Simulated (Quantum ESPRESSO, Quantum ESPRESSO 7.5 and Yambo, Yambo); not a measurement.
# How the form of the self-energy moves the gap of SnS2 (1T monolayer)

How much does the gap of SnS2 (1T monolayer) depend on the approximation to the self-energy?

Method: PBE and many-body steps on it, plane waves, in Quantum ESPRESSO 7.5 and Yambo 5.3.0.

### 1. Set-up

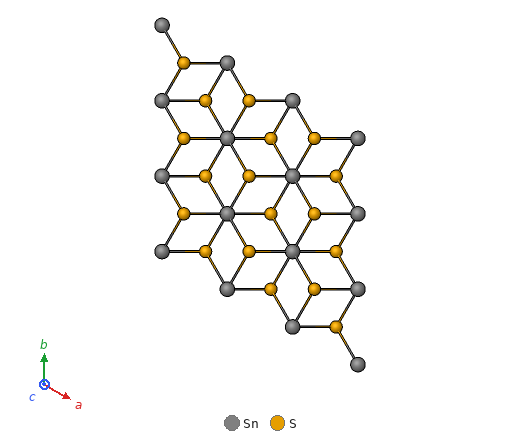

The cell as given, from above (tin grey, sulfur orange). 3×3×1 cells are drawn. Some periodic images of atoms are drawn too.

The cell holds 3 atoms: 1 Sn and 2 S. Cell: a = 3.705 Å, b = 3.705 Å, c = 15.000 Å, α = 90.0°, β = 90.0°, γ = 120.0°. Vacuum lies along c.

Structure file:

```cif
data_structure
_symmetry_space_group_name_H-M 'P 1'
_symmetry_Int_Tables_number 1
_cell_length_a 3.7050
_cell_length_b 3.7050
_cell_length_c 15.0000
_cell_angle_alpha 90.000
_cell_angle_beta 90.000
_cell_angle_gamma 120.000
_cell_volume 178.32
loop_
_atom_site_label
_atom_site_type_symbol
_atom_site_fract_x
_atom_site_fract_y
_atom_site_fract_z
_atom_site_occupancy
Sn1 Sn 0.00000 0.00000 0.50000 1
S2 S 0.33333 0.66667 0.59868 1
S3 S 0.66667 0.33333 0.40132 1
```

The structure was relaxed with PBE. The runs that relaxed it are not among those shown.

### 2. Empty states on the mesh, 6×6×1 mesh, 250 bands

This step: Quantum ESPRESSO 7.5; DFT, PBE, plane waves, norm-conserving pseudopotentials.

The sums over transitions need many empty states on a uniform mesh; this step solves for them.

File pw.in:

```
&control
  calculation = 'nscf'
  prefix = 'x'
  outdir = 'o'
  pseudo_dir = 'pseudo'
/
&system
  ibrav = 0
  nat = 3
  ntyp = 2
  ecutwfc = 64.0
  nbnd = 250
  force_symmorphic = .true.
/
&electrons
  conv_thr = 1e-9
  electron_maxstep = 80
  diago_full_acc = .true.
  diago_thr_init = 5e-6
/
ATOMIC_SPECIES
  Sn 118.71 Sn.upf
  S 32.06 S.upf
CELL_PARAMETERS angstrom
  3.7050159767 -0.0000000002 0.0000000000
  -1.8525079882 3.2086379573 0.0000000000
  0.0000000000 0.0000000000 15.0000000000
ATOMIC_POSITIONS crystal
  Sn 0.0000000000 0.0000000000 0.5000000000
  S 0.3333333333 0.6666666667 0.5986845022
  S 0.6666666667 0.3333333333 0.4013154978
K_POINTS automatic
  6 6 1 0 0 0
```

Command:

```sh
OMP_NUM_THREADS=1 mpirun -n 4 pw.x -nk 4 -in pw.in > pw.out
```

Log:

```text
Program PWSCF v.7.5 starts

     This program is part of the open-source Quantum ESPRESSO suite
     for quantum simulation of materials; please cite
         "P. Giannozzi et al., J. Phys.:Condens. Matter 21 395502 (2009);
         "P. Giannozzi et al., J. Phys.:Condens. Matter 29 465901 (2017);
         "P. Giannozzi et al., J. Chem. Phys. 152 154105 (2020);
     in publications or presentations arising from this work. More details at

     Atomic positions and unit cell read from directory:
     o/x.save/

     Message from routine setup:
[...]
k = 0.0000 0.3849 0.0000 ( 10378 PWs)   bands (ev):

[...]
27.5460  27.9629  28.1590  28.3579  28.3653  28.7769  29.3657  29.4484
     [... 20 further rows ...]
    66.5125  66.6839  67.0002  67.1719  67.4088  67.5232  67.5942  68.0625
    68.1358  68.1504

          k =-0.0000-0.5774 0.0000 ( 10420 PWs)   bands (ev):

     [... further k-points ...]

     highest occupied, lowest unoccupied level (ev):    -1.7653   -0.2100

     XML data file, pseudopotentials, collected wavefunctions

=------------------------------------------------------------------------------=
   JOB DONE.
=------------------------------------------------------------------------------=
```

Wall time 69 s (4 MPI ranks of Arm Neoverse V1, shared host); peak memory 1.1 GiB; 4.6 min of CPU time.

This step gave:

```
gap                                                           : 1.555 eV
k of the valence top                                          : 0, 0.1667, 0
k of the conduction bottom                                    : 0, -0.5, 0
least direct gap                                              : 1.792 eV
k points computed                                             : 7
lowest point of the top converged band, above the valence top : 68.2740 eV
```

On this mesh the gap is 1.555 eV.

The density comes from a self-consistent run that is not shown.

### 3. Conversion and set-up

This step: Yambo 5.3.0; conversion and set-up on PBE, plane waves, norm-conserving pseudopotentials.

The states are converted to the many-body program's format and the q mesh is built.

Command:

```sh
(cd o/x.save; p2y > p2y.log; mv SAVE ../..); yambo > setup.log
```

Log:

```text
 Yambo, version 5.3.0

 [02] CORE Variables Setup
 =========================

  [02.01] Unit cells
  ==================

  Cell kind             :  HCP
  Atoms in the cell     :  Sn  S
  number of Sn atoms    :  1
  number of S  atoms    :  2

  List of atomic masses
  Mass of Sn    :  118.7100
  Mass of S     :  32.06000

  List of atomic coordinates    : [cc]
  Sn1       :   0.00000   0.00000  14.17295  order 1
  S1       : -0.16110E-09   4.0423       16.970      order 2
  S2       :   3.50073   2.02115  11.37565  order 3

[...]
BZ  Q-points                                      :   36

 K/Q-points units:
 rlu = crystal or reduced units; cc = cartesian coordinates; iku = interal k-units

 Q [1]          [rlu]:  0.000000  0.000000  0.000000
 Q [2]          [rlu]: -0.21031E-16  0.16667       0.0000
 Q [3]          [rlu]: -0.42063E-16  0.33333       0.0000
 Q [4]          [rlu]:  0.63094E-16 -0.50000       0.0000
 Q [5]          [rlu]:  0.166667  0.166667  0.000000
 Q [6]          [rlu]:  0.166667  0.333333  0.000000
 Q [7]          [rlu]:  0.333333  0.333333  0.000000

  [03.01] X indexes
  =================

   [03.01.01] Sigma indexes
   ========================

 [06] Game Over & Game summary
```

### 4. G0W0, Godby-Needs plasmon pole

G0W0 replaces the xc potential by the self-energy, built once from these orbitals. Only a window of levels is corrected, while the sums run over the empty bands that the input names.

This step: G0W0 on PBE, plane waves, norm-conserving pseudopotentials.

File gw2.in:

```
HF_and_locXC
gw0
dyson
ppa
em1d
rim_cut
rim_w
RandQpts= 3000000
RandGvec= 100 RL
CUTGeo= "slab z"
RandGvecW= 9 RL
EXXRLvcs= 64 Ry
VXCRLvcs= 256 Ry
Chimod= "HARTREE"
% BndsRnXp
 1 | 123 |
%
NGsBlkXp= 9.5 Ry
% LongDrXp
 1 | 1 | 0 |
%
% GbndRnge
 1 | 123 |
%
DysSolver= "n"
ExtendOut
PPAPntXp= 27.21138 eV
% QPkrange
 2 | 2 | 12 | 15 |
 4 | 4 | 12 | 15 |
 1 | 1 | 12 | 15 |
%
```

Command:

```sh
OMP_NUM_THREADS=1 mpirun -n 4 yambo -F gw2.in -J gw2 -C gw2 > gw2.log
```

Log:

```text
 Yambo, version 5.3.0

 [02] CORE Variables Setup
 =========================

  [... cell, symmetries and grids as in the set-up ...]

  [02.05] Energies & Occupations
  ==============================

  [X] === General ===
  [X] Electronic Temperature                        :  0.000000  0.000000 [eV K]
  [X] Bosonic    Temperature                        :  0.000000  0.000000 [eV K]
  [X] Finite Temperature mode                       : no
  [X] El. density                                   :  0.14580E+24 [cm-3]
  [X] Fermi Level                                   : -1.765328 [eV]

  [X] === Gaps and Widths ===
  [X] Conduction Band Min                           :  1.555296 [eV]
  [X] Valence Band Max                              :  0.000000 [eV]
  [X] Filled Bands                                  :  13
  [X] Empty Bands                                   :   14  250
  [X] Direct Gap                                    :  1.791881 [eV]
  [X] Direct Gap localized at k                     :   4
  [X] Indirect Gap                                  :  1.555296 [eV]
  [X] Indirect Gap between kpts                     :   2   4
  [X] Last valence band width                       :  0.561654 [eV]
  [X] 1st conduction band width                     :  1.274580 [eV]

 [03] Transferred momenta grid and indexing
 ==========================================

 IBZ Q-points                                      :   7
 BZ  Q-points                                      :   36

 K/Q-points units:
 rlu = crystal or reduced units; cc = cartesian coordinates; iku = interal k-units

 Q [1]          [rlu]:  0.000000  0.000000  0.000000
 Q [2]          [rlu]: -0.21031E-16  0.16667       0.0000
 Q [3]          [rlu]: -0.42063E-16  0.33333       0.0000
 Q [4]          [rlu]:  0.63094E-16 -0.50000       0.0000
 Q [5]          [rlu]:  0.166667  0.166667  0.000000
 Q [6]          [rlu]:  0.166667  0.333333  0.000000
 Q [7]          [rlu]:  0.333333  0.333333  0.000000

 [04] Coloumb potential Random Integration (RIM)
 ===============================================

 Performing RIM of v_slab

  [04.01] RIM initialization
  ==========================

  * Diagonal components only detected *

  8 x (sBL volume)        :  0.045807 [a.u.]
  sBZ random points       :  3000000
  Points outside the sBZ  :  24000829
  RL volume               :  0.206130 [a.u.]
  Integrated volume       :  0.206123 [a.u.]

  [04.02] RIM integrals
  =====================

  Gamma point sphere radius             :  0.040552 [a.u.]
  Points outside the sphere             :  2398884
  [Int_sBZ(q=0) 1/q^2]*(Vol_sBZ)^(-1/3) =:  7.515208
                                 should be <:  7.795600

  Summary of Coulomb integrals for non-metallic bands |Q|[au] RIM/Bare

  Q [1] 0.100000E-4 0.964032 * Q [2] 0.172707 1.010411
  Q [5] 0.299137 1.028083 * Q [3] 0.345413 1.025717
  Q [6] 0.456939 1.018228 * Q [4] 0.518120 1.014889
  Q [7] 0.598273 1.011400
  Non-periodic chartesian directions : none
  Optical renormalization            :  28.34589 [au]
  Polarizability dimension           : length

 [05] Coloumb potential CutOffslab
 =================================

 Cut directionsZ
 Slab Cutoff:Z
 Symmetry test passed : yes

 [06] Dipoles
 ============

  [06.01] Setup: observables and procedures
  =========================================

  [WARNING] [x,Vnl] slows the Dipoles computation. To neglect it rename the ns.kb_pp file

 [07] Dynamic Dielectric Matrix (PPA)
 ====================================

 [WR./gw2//ndb.pp]---------------------------------------------------------------
  Brillouin Zone Q/K grids (IBZ/BZ)                :    7   36    7   36
  RL vectors                                       :  12797 [WF]
  Coulomb cutoff potential                         : slab z
  Electronic Temperature                           :  0.000000 [K]
  Bosonic    Temperature                           :  0.000000 [K]
  PPA    diel. fun.  energies                      : Perdew, Burke & Ernzerhof(X)+Perdew, Burke & Ernzerhof(C)
[...]
Field direction                                  :  0.707107E-5  0.707107E-5   0.00000
  BZ energy Double Grid                            : no
  BZ energy DbGd points                            : 0
  BZ Q point size factor                           : -1.000000
  X Optical Averaged directions                    : none

 [08] Local Exchange-Correlation + Non-Local Fock
 ================================================

 [VXC] Plane waves :   83179
 [EXS] Plane waves :  10399

 QP @ state[ 1 ] K range:  1  2
 QP @ state[ 1 ] b range:  12  15
 QP @ state[ 2 ] K range:   4   4
 QP @ state[ 2 ] b range:  12  15

 [xc] Functional : Perdew, Burke & Ernzerhof(X)+Perdew, Burke & Ernzerhof(C)
 [xc] LIBXC used to calculate xc functional
  PP Number of Atomic Species                      :  2
  NLCC RL compoments                               :   83179
  PP Number of Atomic Species                      :  2
  NLCC RL compoments                               :   83179

 [xc] E_xc :  -12.74476 [Ha]
      E_xc :  -25.48952 [Ry]

  Local XC kind (lXC) : Perdew, Burke & Ernzerhof(X)+Perdew, Burke & Ernzerhof(C)
  Non-Local XC kind (nlXC) : Hartree-Fock

  Corrections @ K [1] :  [eV]
 <12|nlXC|12> = -15.72379 -0.41180E-17 <12|lXC|12> = -13.41674  0.80850E-31
 <13|nlXC|13> = -15.72379 -0.91552E-17 <13|lXC|13> = -13.41674  0.23602E-16
 <14|nlXC|14> = -9.005565 -0.98100E-18 <14|lXC|14> = -12.30817 -0.37763E-15
 <15|nlXC|15> = -6.773492  0.60667E-19 <15|lXC|15> = -10.52248 -0.63376E-29

  Corrections @ K [2] :  [eV]
 <12|nlXC|12> = -15.62689 -0.94218E-17 <12|lXC|12> = -12.33538  0.18882E-15
 <13|nlXC|13> = -15.77385  0.36921E-17 <13|lXC|13> = -13.39550  0.70806E-16
[...]
Corrections @ K [4] :  [eV]
[...]
<13|nlXC|13> = -15.71428  0.63324E-17 <13|lXC|13> = -13.21024 -0.95146E-16
 <14|nlXC|14> = -8.752730 -0.24070E-17 <14|lXC|14> = -11.98997  0.11801E-16
 <15|nlXC|15> = -6.437170 -0.88952E-18 <15|lXC|15> = -10.43920 -0.23012E-15

 [09] Dyson equation: Newton solver
 ==================================

  [09.01] RIM-W interpolation
  ===========================

  [WARNING] RIM-W works only for 2D semiconductors with slab cutoff
  Found compatible q grid: 2D
  q_min[ 1 ]:  0.16667      0.18708E-11   0.0000     [rlu]
   0.166667  0.083333  0.000000 [iku]
  q_min[ 2 ]:  0.21031E-16  0.16667       0.0000     [rlu]
   0.10389E-10  0.16667       0.0000     [iku]
  G-vectors :   9
  G-vectors loaded:   63
  Number of interpolated frequencies:  2

  Evaluating coefficients q = 0
  Evaluating coefficients q = 0

  [09.02] RIM-W integrals
  =======================

  8 x (sBL volume)        :  0.045807 [a.u.]
  sBZ random points       :  3000000
  Points outside the sBZ  :  24000829
  RL volume               :  0.206130 [a.u.]
  Integrated volume       :  0.206123 [a.u.]

  [09.03] RIM integrals
  =====================

  Comparison between head Wc = W - v averages: < Wc > [au] RIM-W/RIM

   < -Wc [Q = 1] > 0.288096E-1 0.271591E-4 * < -Wc [Q = 2] > 0.005052 0.004875
   < -Wc [Q = 3] > 0.961144E-3 0.943458E-3 * < -Wc [Q = 4] > 0.332544E-3 0.328912E-3
   < -Wc [Q = 5] > 0.001390 0.001361 * < -Wc [Q = 6] > 0.471318E-3 0.466566E-3
   < -Wc [Q = 7] > 0.229724E-3 0.228534E-3

  Comparison between head Wc = W - v averages: < Wc > [au] RIM-W/RIM

   < -Wc [G = 1,G`=0] > 0.288096E-1 0.271591E-4 * < -Wc [G = 2,G`=0] >-0.001887 0.000000
   < -Wc [G = 3,G`=0] >-0.001887 0.000000 * < -Wc [G = 4,G`=0] > 0.748040E-5  0.00000
   < -Wc [G = 5,G`=0] > 0.746366E-5  0.00000 * < -Wc [G = 6,G`=0] > 0.136040E-3  0.00000
   < -Wc [G = 7,G`=0] > 0.136059E-3  0.00000 * < -Wc [G = 8,G`=0] >-0.290267E-4  0.00000
   < -Wc [G = 9,G`=0] >-0.290279E-4  0.00000

 [10] G0W0 (W PPA)
 =================

 [  GW  ] Bands range     :    1  123
 [GW/PPA] G damping       :  0.100000 [eV]

 QP @ state[ 1 ] K range:  1  2
 QP @ state[ 1 ] b range:  12  15
 QP @ state[ 2 ] K range:   4   4
 QP @ state[ 2 ] b range:  12  15

  Sc/G bands                                       :    1  123
  Sc/G damping                                     :  0.100000 ev
  Sc bands terminator                              : no
  Sx RL components                                 :  10399

  QP @ state[ 1 ] K range                          :  1  2
  QP @ state[ 1 ] b range                          :  12  15
  QP @ state[ 2 ] K range                          :   4   4
  QP @ state[ 2 ] b range                          :  12  15
  GF energies kind                                 : Perdew, Burke & Ernzerhof(X)+Perdew, Burke & Ernzerhof(C)
  GF WF`s kind                                     : Perdew, Burke & Ernzerhof(X)+Perdew, Burke & Ernzerhof(C)
  Xs energies kind                                 : Perdew, Burke & Ernzerhof(X)+Perdew, Burke & Ernzerhof(C)
  Xs WF`s kind                                     : Perdew, Burke & Ernzerhof(X)+Perdew, Burke & Ernzerhof(C)

 [14] Game Over & Game summary
```

This step gave:

* G0W0 gap on the points computed: 2.859 eV
* starting gap on the mesh: 1.555 eV
* k of the valence top: 0, 0.1667, 0
* k of the conduction bottom: 0, -0.5, 0
* least direct G0W0 gap on the computed points: 3.120 eV
* Z at the valence top: 0.7546
* Z at the conduction bottom: 0.7810

The gap on the mesh goes from 1.56 eV to 2.86 eV, a correction of +1.30 eV.

(Part 1 of 2 ends here.)

[Paths, hosts, dates, memory and timing lines, banners, echoed tables and standing remarks are left out of the program output.]

[Logs are printed without paths, hosts, clocks, repeated set-up lines and the standing remarks that a program may print on its own settings, such as how far it seeks lower states.]

[Runs of the session that timed out or met a known fault of the program may be left out.]

[Hosts, paths, dates, database ids (printed as entryN), source tags and the programs' standing remarks are cut or masked in the printed files.]
